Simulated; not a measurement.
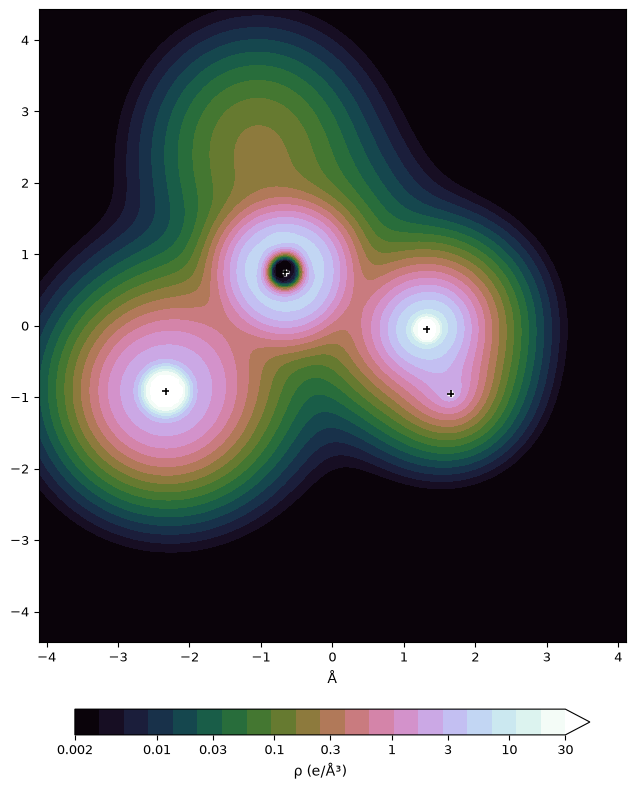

The electron density on a plane through atoms (crosses mark nuclei in the plane).

Method: RKS PBE0-D4/def2-TZVPP.

Candidates:
A. C2H7Si···HS···H···H
B. H5NSSi···SiH4
C. Cl2H2HfO2

Question: Which candidate gave the map?

Answer: Candidate C: Cl2H2HfO2 on the plane of atoms Hf1, O2 and H7, which holds Hf, O, Cl and H. Hf–Cl (2.36 Å): ρ is about 0.59 e/Å³ halfway. O–H (0.96 Å): the density is about 3.8 e/Å³ at the midpoint.

Cost: 3 timed runs behind this (PBE0-D4/def2-TZVPP) took 0.75 to 3.7 s of wall time each, on 8 threads of various AMD EPYC and Intel Xeon processors. Shared hosts; development build.
